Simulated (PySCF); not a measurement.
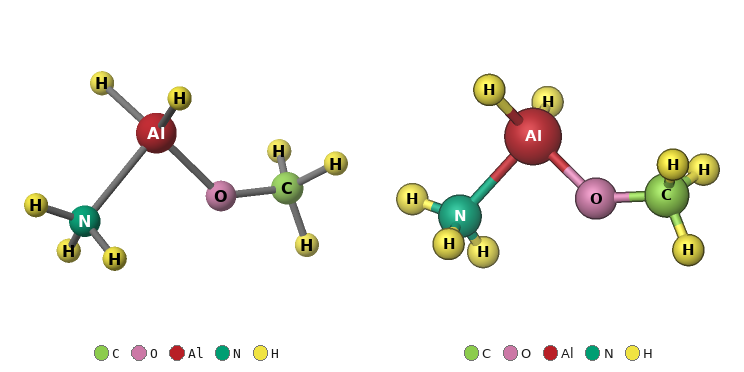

The picture comes from a calculation with PySCF.

Two views of one molecule.

Describe the molecule.

Formula CH8AlNO. SMILES: `C[O][AlH2-][NH3+]`. Coordination, clear cases only: 1 C tetrahedral; 1 O bent; 1 N tetrahedral.

Run time: the PBE0-D3(BJ)/def2-SVP geometry optimisation behind this (12 atoms in its input) took 41 s on one thread of Arm Neoverse V1, with a peak memory of 0.41 GiB. The host was shared with other jobs.
